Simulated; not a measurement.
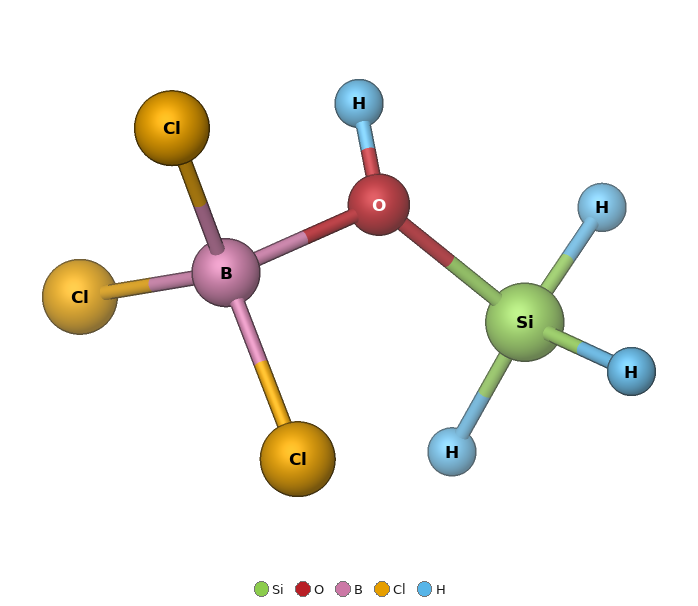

Depth is shown by fading: the farther an atom, the more it takes the colour of the background. The geometry was computed by an optimisation with PBE0-D4/def2-TZVP.

Q: List the symmetry elements and name the point group.

A: It has no symmetry element but the identity, so the point group is C1. The group has 1 operation. The geometry is chiral, and symmetry allows a dipole moment.

The PBE0-D4/def2-TZVP relaxation behind this (10 atoms in its input) took 41 s of wall time on 4 threads of AMD EPYC 9R45. The host was shared, and the program was a development build.
